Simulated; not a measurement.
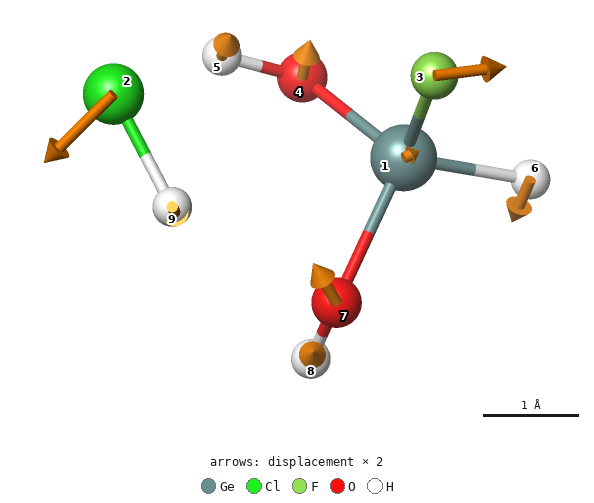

A relaxation of GeH₄O₂ClF. The starting structure is drawn; orange arrows show the displacements, 2 times their true length. The two geometries are superimposed by the best rigid fit.

The picture is a ball-and-stick view, seen at a tilt.

The run was meant to prepare an end point of a later path (reaction) calculation, from a guessed geometry; whether the relaxed structure still is that end point isn't judged here.

Level of theory: RKS BLYP/def2-SVP. Settings: no spin polarisation; force threshold 0.03 eV/Å; at most 50 steps.

> What happened in the run?

Cl2 moves most after the best rigid fit: 0.54 Å. By element the largest moves are Cl 0.54 Å, F 0.41 Å, H 0.34 Å, O 0.30 Å, Ge 0.10 Å. Among the contacts that change: Ge1–Cl2 3.434 → 3.743 Å, Ge1–O7 1.790 → 1.827 Å, Cl2–H9 1.343 → 1.335 Å, Ge1–O4 1.781 → 1.773 Å. Among the angles between lasting bonds that change: F3–Ge1–O4 115.1° → 110.9°, O4–Ge1–H6 106.3° → 109.9°, O4–Ge1–O7 113.0° → 110.3°. Among other motions, groups turn about Ge1–O7 by about 25°. The energy falls by 16.1 kJ/mol in 8 accepted moves (9 points after the start). Largest force component: 0.8 eV/Å at the start, 0.017 eV/Å at the end. The line search rejected the trial step at point 7 of the run, counted from 0. The run took 14 s on 4 threads of Arm Neoverse V1, with other jobs on the host, peak memory 0.16 GiB.

Limits of the set-up: the start holds two separate molecules, 2.2 Å apart at their closest, whose relative position is a soft coordinate and is computed without a dispersion correction.
